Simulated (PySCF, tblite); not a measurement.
# C₃H₁₂GeSSi₃: geometry, infrared bands and NMR shifts

Wanted: the infrared bands and NMR shifts of C₃H₁₂GeSSi₃ (`[SiH3]C[Si@@H](C#[C][GeH3])S[SiH3]`), by calculation.

Programs: tblite 0.8.0 and PySCF 2.14.0, with density-fitted response routines of our own. Each step states its level of theory. These are calculated values for one molecule in the gas phase, unless marked as measured. Atoms are numbered from 0 throughout.

## Step 1: Starting geometry

20 atoms, charge 0, multiplicity 1; geometry from: force field or distance geometry start.

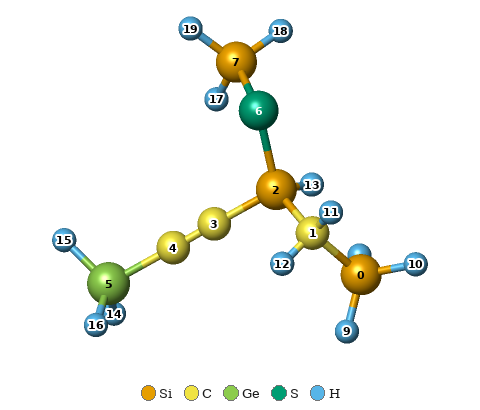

The starting geometry (silicon amber, carbon yellow, germanium green, sulfur teal, hydrogen blue), atoms numbered; sticks join atoms by distance.

## Step 2: Optimising the geometry with GFN2-xTB

Job settings and geometry (Å):

```
{"job": {"kind": "relax", "xc": "GFN2-xTB", "basis": "xTB"}, "charge": 0, "multiplicity": 1}
Si    -3.034800    -1.316400    -0.047000
C     -1.858300    -0.565100    -1.297000
Si    -0.696900     0.519200    -0.338100
C      0.778400    -0.464400     0.031200
C      1.751600    -1.139700     0.294200
Ge     3.292000    -2.170300     0.675500
S     -0.134100     2.313400    -1.322600
Si     0.762900     3.616800     0.137600
H     -2.759900    -0.697500     1.263500
H     -2.841000    -2.744600     0.123400
H     -4.410100    -0.954400    -0.481200
H     -2.361200    -0.100500    -2.146200
H     -1.251400    -1.451200    -1.637300
H     -1.397300     0.885900     0.914600
H      3.252500    -2.736200     2.115500
H      4.518600    -1.230100     0.593200
H      3.342800    -3.344900    -0.298300
H      1.279000     2.763200     1.215500
H     -0.159800     4.581500     0.712900
H      1.921600     4.245900    -0.512400
```

The run is started by

```
OMP_NUM_THREADS=1 python probes_run.py task.json out
```

The driver reads the jobs from task.json and runs them one after another.

The log of the run:

```text
step      E/eV     max force
  0    -621.74440    1.522
  1    -621.84685    1.972
  2    -621.86354    2.341
  3    -621.94417    0.506
  4    -621.97464    0.466
  5    -622.00723    0.587
  6    -622.02558    0.416
  7    -622.04796    0.336
  8    -622.06419    0.372
  9    -622.07760    0.278
 10    -622.08733    0.270
 11    -622.09497    0.199
 12    -622.10181    0.262
 13    -622.10795    0.236
 14    -622.11421    0.254
 15    -622.12157    0.239
 16    -622.12975    0.292
 17    -622.13783    0.272
 18    -622.14458    0.182
 19    -622.14920    0.165
 20    -622.15282    0.168
 21    -622.15647    0.175
 22    -622.15974    0.151
 23    -622.16246    0.134
 24    -622.16477    0.124
 25    -622.16687    0.140
 26    -622.16894    0.143
 27    -622.17090    0.107
 28    -622.17267    0.146
 29    -622.17454    0.160
 30    -622.17697    0.136
 31    -622.17991    0.139
 32    -622.18244    0.107
 33    -622.18394    0.080
 34    -622.18498    0.075
 35    -622.18621    0.099
 36    -622.18776    0.121
 37    -622.18939    0.096
 38    -622.19082    0.081
 39    -622.19221    0.096
 40    -622.19393    0.137
 41    -622.19617    0.158
 42    -622.19826    0.104
 43    -622.19945    0.056
 44    -622.20027    0.074
 45    -622.20149    0.119
 46    -622.20318    0.161
 47    -622.20489    0.139
 48    -622.20596    0.065
 49    -622.20645    0.050
 50    -622.20685    0.052
 51    -622.20757    0.095
 52    -622.20868    0.120
 53    -622.20993    0.093
 54    -622.21073    0.051
 55    -622.21117    0.042
 56    -622.21160    0.075
 57    -622.21234    0.116
 58    -622.21365    0.134
 59    -622.21537    0.109
 60    -622.21633    0.052
 61    -622.21668    0.037
 62    -622.21690    0.038
 63    -622.21733    0.052
 64    -622.21804    0.077
 65    -622.21894    0.078
 66    -622.21978    0.055
 67    -622.22056    0.078
 68    -622.22157    0.105
 69    -622.22292    0.105
 70    -622.22468    0.104
 71    -622.22617    0.104
 72    -622.22727    0.072
 73    -622.22840    0.094
 74    -622.23020    0.095
 75    -622.23226    0.093
 76    -622.23487    0.143
 77    -622.23631    0.096
 78    -622.23868    0.101
 79    -622.24004    0.093
 80    -622.24220    0.117
 81    -622.24445    0.137
 82    -622.24766    0.154
 83    -622.25051    0.133
 84    -622.25292    0.118
 85    -622.25467    0.112
 86    -622.25679    0.114
 87    -622.25939    0.131
 88    -622.26207    0.134
 89    -622.26521    0.106
 90    -622.26841    0.117
 91    -622.27164    0.126
 92    -622.27467    0.109
 93    -622.27693    0.093
 94    -622.27827    0.082
 95    -622.27675    0.221
 96    -622.28015    0.071
 97    -622.28088    0.057
 98    -622.28246    0.054
 99    -622.28358    0.077
100    -622.28466    0.061
101    -622.28519    0.042
102    -622.28544    0.038
103    -622.28571    0.045
104    -622.28611    0.058
105    -622.28669    0.083
106    -622.28724    0.122
107    -622.28779    0.049
108    -622.28818    0.051
109    -622.28842    0.037
110    -622.28870    0.052
111    -622.28920    0.064
112    -622.28995    0.084
113    -622.29102    0.083
114    -622.29230    0.082
115    -622.29329    0.067
116    -622.29389    0.059
117    -622.29432    0.059
118    -622.29500    0.055
119    -622.29609    0.067
120    -622.29723    0.068
121    -622.29799    0.058
122    -622.29841    0.060
123    -622.29878    0.050
124    -622.29925    0.049
125    -622.30014    0.051
126    -622.30059    0.050
127    -622.30133    0.064
128    -622.30215    0.074
129    -622.30316    0.074
130    -622.30398    0.073
131    -622.30453    0.050
132    -622.30480    0.048
133    -622.30505    0.055
134    -622.30526    0.041
135    -622.30556    0.040
136    -622.30572    0.035
137    -622.30599    0.038
138    -622.30614    0.033
139    -622.30628    0.026
140    -622.30640    0.023
141    -622.30652    0.021
142    -622.30661    0.019
143    -622.30668    0.021
144    -622.30675    0.025
145    -622.30682    0.021
146    -622.30689    0.015
147    -622.30695    0.016
148    -622.30700    0.013
149    -622.30702    0.010
150    -622.30703    0.009
```

Step by step: (not every step is listed)

```
step  energy from step 0 (eV)  largest force (eV/Å)
   0                   0.0000                1.5225
   1                  -0.1024                1.9724
   2                  -0.1191                2.3414
   3                  -0.1998                0.5059
   4                  -0.2302                0.4661
   5                  -0.2628                0.5873
   6                  -0.2812                0.4164
   7                  -0.3036                0.3362
   8                  -0.3198                0.3722
  21                  -0.4121                0.1749
  34                  -0.4406                0.0754
  47                  -0.4605                0.1395
  60                  -0.4719                0.0516
  73                  -0.4840                0.0942
  86                  -0.5124                0.1137
  99                  -0.5392                0.0771
 112                  -0.5455                0.0841
 125                  -0.5557                0.0513
 138                  -0.5617                0.0333
 145                  -0.5624                0.0214
 146                  -0.5625                0.0152
 147                  -0.5625                0.0163
 148                  -0.5626                0.0127
 149                  -0.5626                0.0105
 150                  -0.5626                0.0094
```

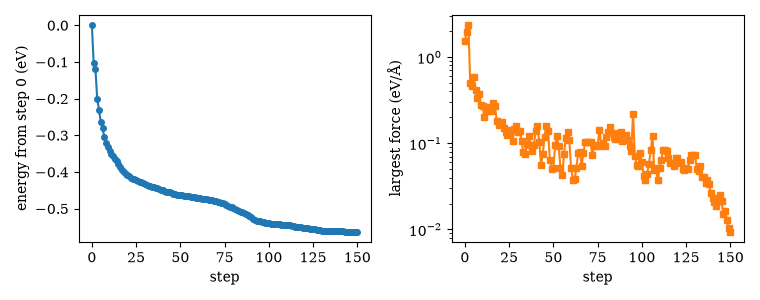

Energy and force, step by step.

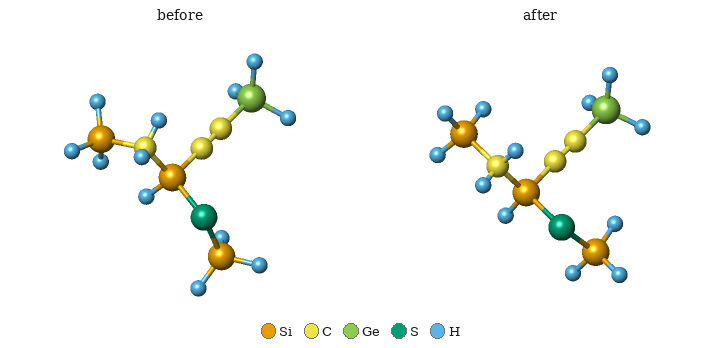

Before and after, at one scale.

Distances of close pairs at the start and the end, largest changes first:

```
   bond  before (Å)  after (Å)  change (Å)
Ge5–H15       1.548      1.492      -0.056
Ge5–H14       1.548      1.492      -0.056
 Si2–S6       2.123      2.171      +0.049
 Si2–C3       1.811      1.851      +0.040
 C1–H12       1.127      1.090      -0.036
Ge5–H16       1.527      1.491      -0.036
 C1–Si2       1.856      1.890      +0.034
 Si0–C1       1.874      1.898      +0.024
```

The end geometry stands in the next job.

## Step 3: Infrared spectrum with GFN2-xTB

Job settings and geometry (Å):

```
{"job": {"kind": "ir", "xc": "GFN2-xTB", "basis": "xTB"}, "charge": 0, "multiplicity": 1}
Si    -2.914925    -1.703084    -0.194377
C     -2.180023    -0.194456    -1.081293
Si    -0.913177     0.759876    -0.054090
C      0.557729    -0.301255     0.315157
C      1.552316    -0.966727     0.504284
Ge     3.085477    -2.027320     0.828205
S     -0.247329     2.429912    -1.271750
Si     1.289375     3.332049    -0.095471
H     -3.670207    -1.252720     0.976499
H     -1.834758    -2.589907     0.237345
H     -3.811494    -2.413438    -1.109346
H     -2.981162     0.484267    -1.373743
H     -1.707877    -0.518300    -2.009280
H     -1.433283     1.305066     1.201197
H      2.996178    -2.593119     2.205651
H      4.304929    -1.176497     0.708793
H      3.136419    -3.129801    -0.174206
H      2.330371     2.343784     0.154358
H      0.702789     3.788525     1.159871
H      1.733504     4.433824    -0.930840
```

The log of the run:

```text
mode    cm-1     km/mol
  1      -8.7      0.00
  2      20.9      0.44
  3      25.5      0.83
  4      47.1      3.95
  5      62.1      0.29
  6      66.7      0.93
  7      86.7      0.23
  8     110.7      0.78
  9     125.7      1.93
 10     147.2      5.15
 11     178.9      6.04
 12     192.0      0.84
 13     278.7     11.07
 14     294.4     10.10
 15     338.5      9.60
 16     468.3     55.14
 17     491.4     19.33
 18     516.7    107.57
 19     522.9     28.15
 20     532.4     46.10
 21     541.9     89.12
 22     543.5    119.17
 23     568.6    104.22
 24     605.0     88.31
 25     642.8    355.87
 26     696.9     47.55
 27     708.0    122.78
 28     753.0    136.62
 29     756.1    548.85
 30     771.1    672.73
 31     783.6    171.82
 32     786.1    141.25
 33     788.8    229.51
 34     797.6    241.64
 35     803.7    244.05
 36     839.9    113.33
 37     841.3    101.77
 38     843.2    144.66
 39    1006.5      2.85
 40    1132.4    134.68
 41    1440.6      0.94
 42    2016.1    175.07
 43    2088.9    383.09
 44    2093.0    371.76
 45    2222.6      5.22
 46    2232.3     81.86
 47    2254.1    404.19
 48    2258.9    374.04
 49    2271.5    220.14
 50    2294.2    364.42
 51    2313.2    175.80
 52    2362.2    211.13
 53    2975.2     27.68
 54    2986.0      9.35
```

Which atoms move in the most intense modes:

```
cm⁻¹  km/mol                                   atoms
 643   355.9                                H13 85 %
 756   548.9  H19 35 %, H18 13 %, H14 11 %, H16 10 %
 771   672.7            H19 32 %, H18 29 %, H17 17 %
2089   383.1                      H15 53 %, H14 45 %
2093   371.8            H16 69 %, H14 19 %, H15 11 %
2254   404.2                                H10 93 %
2259   374.0                                 H8 88 %
2294   364.4                                H18 86 %
```

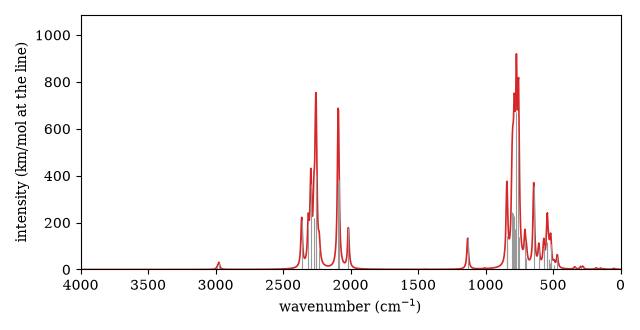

The infrared spectrum from these modes, unscaled. Lines are broadened to a width of 14 cm⁻¹ (Lorentzian).

## Step 4: Nuclear shieldings: PBE0/pcSseg-1

The job, as its differences from that of step 3:

```diff
@@ -1,2 +1,2 @@
-{"job": {"kind": "ir", "xc": "GFN2-xTB", "basis": "xTB"}, "charge": 0, "multiplicity": 1}
+{"job": {"kind": "nmr", "xc": "PBE0", "basis": "pcSseg-1"}, "charge": 0, "multiplicity": 1}
 Si    -2.914925    -1.703084    -0.194377
```

With the program's defaults for keys left out, this is: GIAO PBE0/pcSseg-1 NMR shielding, non-relativistic, gas phase.

The log of the run:

```text
coarse grid: 78176 points
cycle   1  E = -3463.9011771794  dE = -2.331e-01  |g| = 9.748e-01  |ddm| = 4.437e+00
cycle   2  E = -3463.8685650838  dE =  3.261e-02  |g| = 1.003e+00  |ddm| = 1.416e+00
cycle   3  E = -3464.0007449911  dE = -1.322e-01  |g| = 1.018e-01  |ddm| = 8.482e-01
cycle   4  E = -3464.0008350770  dE = -9.009e-05  |g| = 9.391e-02  |ddm| = 1.491e-01
cycle   5  E = -3464.0030881651  dE = -2.253e-03  |g| = 1.112e-02  |ddm| = 7.154e-02
cycle   6  E = -3464.0031180195  dE = -2.985e-05  |g| = 3.995e-03  |ddm| = 1.514e-02
cycle   7  E = -3464.0031219117  dE = -3.892e-06  |g| = 7.606e-04  |ddm| = 4.439e-03
final grid: 158656 points
cycle   8  E = -3464.0031555770  dE = -4.908e-08  |g| = 8.699e-04  |ddm| = 3.994e-03
cycle   9  E = -3464.0031554214  dE =  1.556e-07  |g| = 1.176e-03  |ddm| = 1.972e-03
cycle  10  E = -3464.0031557574  dE = -3.360e-07  |g| = 2.180e-04  |ddm| = 1.096e-03
cycle  11  E = -3464.0031557688  dE = -1.140e-08  |g| = 5.404e-05  |ddm| = 1.927e-04
cycle  12  E = -3464.0031557696  dE = -7.631e-10  |g| = 5.765e-06  |ddm| = 5.485e-05
converged SCF energy = -3464.0031557696

GIAO shielding tensors (ppm)
atom      isotropic    diamagn.    paramagn.     s11        s22        s33       span
  0 Si     426.009     879.613    -453.603    405.254    406.906    465.868     60.614
  1 C      191.374     259.846     -68.471    185.498    189.750    198.875     13.378
  2 Si     378.107     883.769    -505.662    334.803    377.256    422.263     87.460
  3 C       68.991     267.477    -198.487    -34.374    -28.439    269.784    304.159
  4 C       70.842     277.236    -206.394    -24.184    -15.635    252.346    276.530
  5 Ge    1617.630    2754.938   -1137.308   1589.380   1591.576   1671.933     82.553
  6 S      785.570    1061.651    -276.081    730.854    753.970    871.885    141.030
  7 Si     409.026     880.377    -471.351    371.094    401.224    454.758     83.664
  8 H       27.824      28.950      -1.126     24.355     25.931     33.184      8.830
  9 H       27.599      29.845      -2.246     23.118     27.831     31.849      8.731
 10 H       27.599      28.141      -0.542     23.826     25.051     33.920     10.094
 11 H       31.492      30.339       1.154     25.304     30.198     38.976     13.672
 12 H       31.312      33.825      -2.513     26.403     30.077     37.455     11.052
 13 H       26.614      31.582      -4.968     23.292     25.177     31.372      8.079
 14 H       27.770      28.274      -0.504     20.752     23.070     39.488     18.736
 15 H       27.765      28.288      -0.523     20.475     23.500     39.319     18.844
 16 H       27.796      28.504      -0.708     20.661     23.252     39.476     18.814
 17 H       26.891      30.750      -3.859     22.008     26.885     31.781      9.773
 18 H       27.075      29.474      -2.400     23.292     24.815     33.117      9.825
 19 H       27.077      28.888      -1.811     23.007     24.563     33.661     10.655
```

It took 61 s on 1 thread of Arm Neoverse V1, shared host; peak memory 1.3 GiB.

The references, computed at this level on geometries of the same kind, shield at (ppm): 1H TMS 31.72, 13C TMS 186.9, 29Si TMS 349.2, 33S CS2 504, 73Ge GeMe4 1331. Their shielding less the atom's gives the shift. The references are single molecules in the gas phase. Atoms listed in one row are averaged.

```
        atoms                             environment  σ (ppm)  δ (ppm)
           C3                           alkyne carbon     69.0    117.9
           C4                           alkyne carbon     70.8    116.1
           C1                  sp3 CH2 bonded to 2 Si    191.4     -4.4
          H13  hydrogen on a silicon bonded to 2 C, S    26.61     5.10
H17, H18, H19       hydrogen on a silicon bonded to S    27.01     4.70
  H8, H9, H10       hydrogen on a silicon bonded to C    27.67     4.04
H14, H15, H16     hydrogen on a germanium bonded to C    27.78     3.94
          H12   hydrogen on an sp3 CH2 bonded to 2 Si    31.31     0.41
          H11   hydrogen on an sp3 CH2 bonded to 2 Si    31.49     0.22
          Si2             silicon bonded to 2 C, S, H    378.1    -28.9
          Si7                silicon bonded to S, 3 H    409.0    -59.9
          Si0                silicon bonded to C, 3 H    426.0    -76.9
          Ge5              germanium bonded to C, 3 H     1618     -287
           S6                   sulfur bonded to 2 Si      786     -282
```

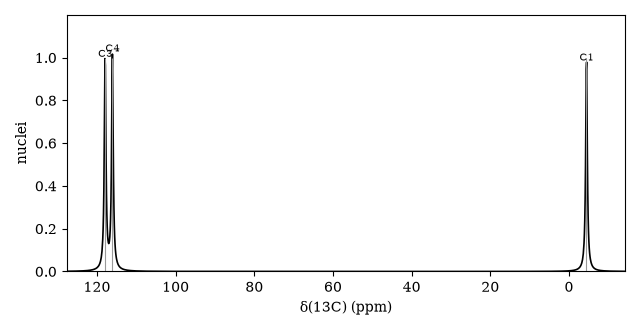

13C lines at the computed shifts, without couplings. Lines are broadened to a width of 0.49 ppm (Lorentzian).

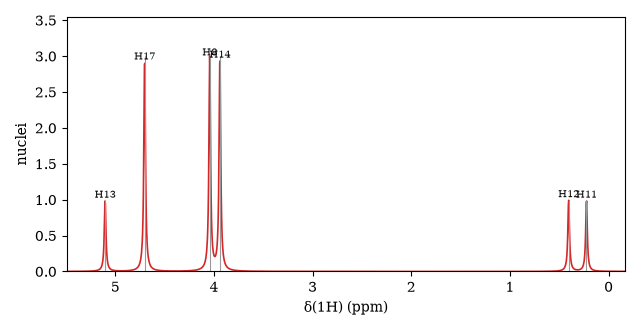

1H lines at the computed shifts, without couplings. Lines are broadened to a width of 0.02 ppm (Lorentzian).

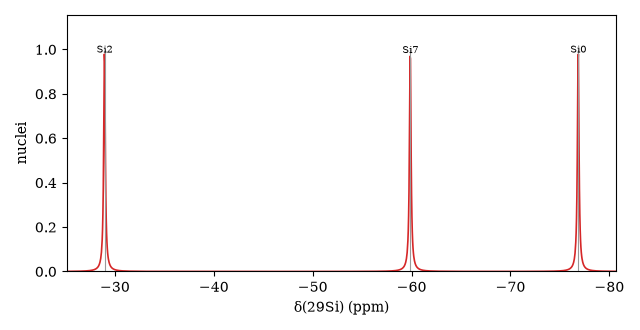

29Si lines at the computed shifts, without couplings. Lines are broadened to a width of 0.19 ppm (Lorentzian).

The run also stored atomic charges by several schemes (e):

```
atoms  Mulliken    IAO  Hirshfeld  ESP fit
  Si0      0.48   0.61       0.32     0.37
   C1     -0.85  -0.82      -0.24    -0.45
  Si2      0.79   0.85       0.35     0.46
   C3     -0.38  -0.33      -0.15    -0.24
   C4     -0.28  -0.27      -0.13    -0.12
  Ge5      0.36   0.53       0.34     0.32
   S6     -0.54  -0.44      -0.19    -0.40
  Si7      0.47   0.55       0.29     0.38
```

Hirshfeld charges:

Si0 0.32; C1 -0.24; Si2 0.35; C3 -0.15; C4 -0.13; Ge5 0.34; S6 -0.19; Si7 0.29; H8 -0.08; H9 -0.08; H10 -0.08; H11 0.05; H12 0.05; H13 -0.07; H14 -0.06; H15 -0.06; H16 -0.06; H17 -0.07; H18 -0.07; H19 -0.07

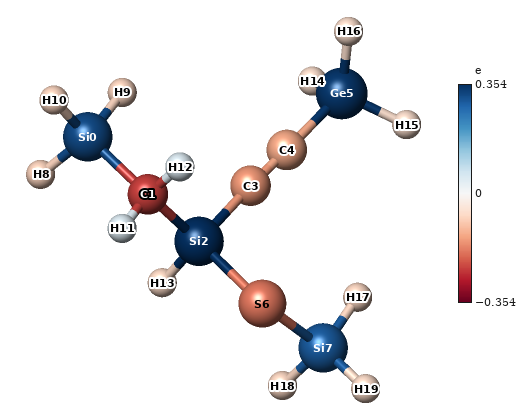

Hirshfeld charges, as colours on the atoms.

Mayer bond orders: Si0–C1 0.91, C1–Si2 0.95, Si2–C3 0.88, C3–C4 2.72, C4–Ge5 0.80, Si2–S6 0.95, S6–Si7 0.94.

## Step 5: Outcome

```
                                                              quantity                                   value
                             strongest single infrared mode (GFN2-xTB)                    771 cm⁻¹, 673 km/mol
                                          zero-point energy (GFN2-xTB)                           73.7 kcal/mol
                                13C shifts against TMS (PBE0/pcSseg-1)                  117.9, 116.1, -4.4 ppm
1H shifts against TMS (PBE0/pcSseg-1, means over atoms taken as alike)  5.10, 4.70, 4.04, 3.94, 0.41, 0.22 ppm
                               29Si shifts against TMS (PBE0/pcSseg-1)                 -28.9, -59.9, -76.9 ppm
                             73Ge shifts against GeMe4 (PBE0/pcSseg-1)                                -287 ppm
                                33S shifts against CS2 (PBE0/pcSseg-1)                                -282 ppm
```

In words: The optimisation took 150 steps and gained 0.563 eV; among the close pairs (by a distance rule), Ge5–H15 changed most, from 1.548 to 1.492 Å. The lowest mode is slightly imaginary (9i cm⁻¹), a soft motion within the noise of the Hessian, so the minimum is not strictly shown. The strongest single mode, at 771 cm⁻¹, is carried by H19, H18, H17. Unscaled tight-binding wavenumbers are off by several per cent, some by more. Its intensities can rank the bands wrongly. At PBE0/pcSseg-1: The widest tensor belongs to C3: span 304 ppm, with a paramagnetic part of -198 ppm. Spin-orbit coupling is left out, which matters for shieldings and couplings at and beside the heavy atoms.
